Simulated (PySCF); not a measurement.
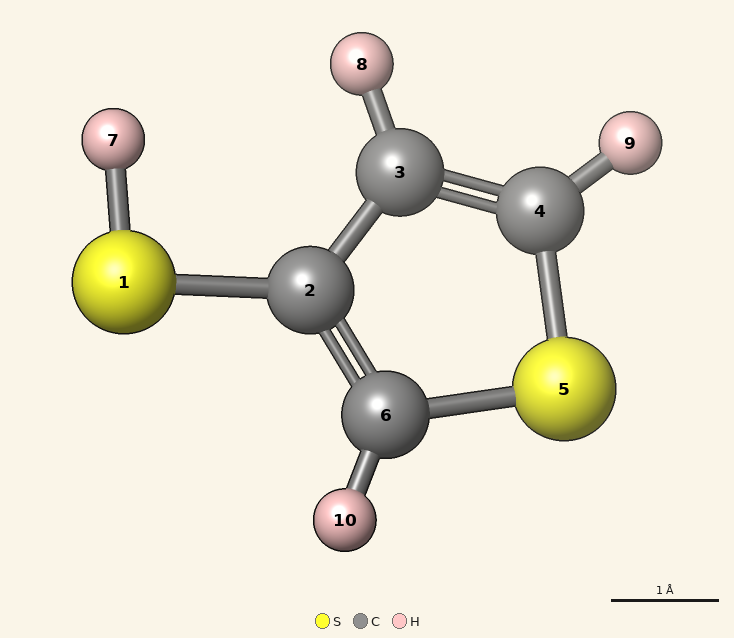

Orthographic view. Depth is shown by fading: the farther an atom, the more it takes the colour of the background. The geometry was computed by an optimisation with PBE0-D3(BJ)/def2-SVP. No frequency run is at hand to confirm it as a minimum.

Give the geometry as a Z-matrix, atoms in numerical order, with these reference atoms: 2 to 1; 3 to 2, 1; 4 to 3, 2, 1; 5 to 4, 3, 2; 6 to 2, 3, 4; 7 to 1, 2, 6; 8 to 3, 4, 5; 9 to 4, 3, 8; 10 to 6, 2, 3.

```
S  
C    1   1.763
C    2   1.430   1   125.4
C    3   1.369   2   112.3   1  -179.5
S    4   1.713   3   111.9   2     0.2
C    2   1.375   3   112.2   4     0.0
H    1   1.348   2    96.0   6   175.8
H    3   1.091   4   123.6   5  -179.7
H    4   1.089   3   127.7   8     0.1
H    6   1.089   2   127.9   3   179.8
```

Cost: the PBE0-D3(BJ)/def2-SVP geometry optimisation behind this (10 atoms in its input) took 26 s on one thread of Arm Neoverse V2, with a peak memory of 0.47 GiB. The host was shared with other jobs.
